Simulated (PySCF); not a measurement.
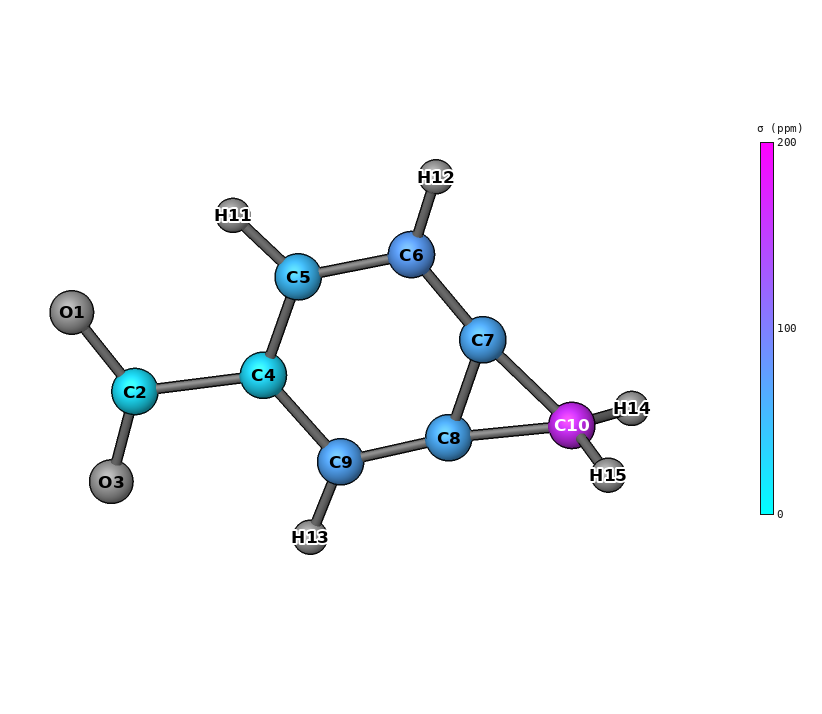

Atoms are coloured by their isotropic NMR shieldings (C only, the others grey). The species has charge −1 and is a spin singlet. Geometry: an end point of a reaction path computed with GFN2-xTB. Level of theory: GIAO PBE0/pcSseg-1 NMR shielding, non-relativistic, gas phase (PySCF 2.14.0).

### Which C atom is the most shielded (lowest chemical shift)?

C10 (164.8 ppm).

### Which C atom is the least shielded (highest chemical shift)?

C2 (22.2 ppm).

### How wide is the range of C shifts?

142.6 ppm.

Give the isotropic NMR shieldings of the C atoms atom by atom.

```tsv
atom	σ (ppm)
C2	22.2
C4	25.8
C5	49.6
C6	73.3
C7	63.2
C8	61.1
C9	66.8
C10	164.8
```

Timing: the PBE0/pcSseg-1 NMR shielding run behind this (15 atoms in its input) took 75 s on one thread (processor not recorded).
